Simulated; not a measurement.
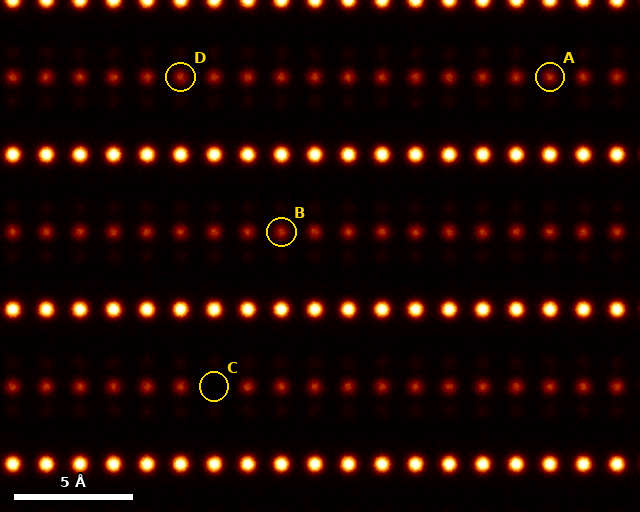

HAADF-like image of MnAgO2 (R-3m, No. 166) along [210]. The image is simulated as a sum over atoms of Z^1.8, blurred by a 0.50 Å probe (no channelling). The probe carries 15 % of its weight in a tail 2.5 times as wide. Shot noise was added.

The sample is 1 repeat (4.9 Å) thick. One point defect was put into the perfect crystal, without relaxing the atoms around it. Brightness is counted from the darkest point of the image. Host structure: the geometry relaxed with DFT PBEsol, scalar-relativistic, plane waves, PAW; the starting structure was generated, so it need not be a known form of this composition.

Question: Which ringed column holds the defect, and does it scatter more or less than its equals?

Answer: C; it scatters less. The column holds 1 atom (Mn) through the sample, and one Mn atom is missing, so its peak vanishes.

Run time: the PBEsol cell relaxation behind this (4 atoms in its input) took 65 s on 4 threads (processor not recorded). The program was a development build.
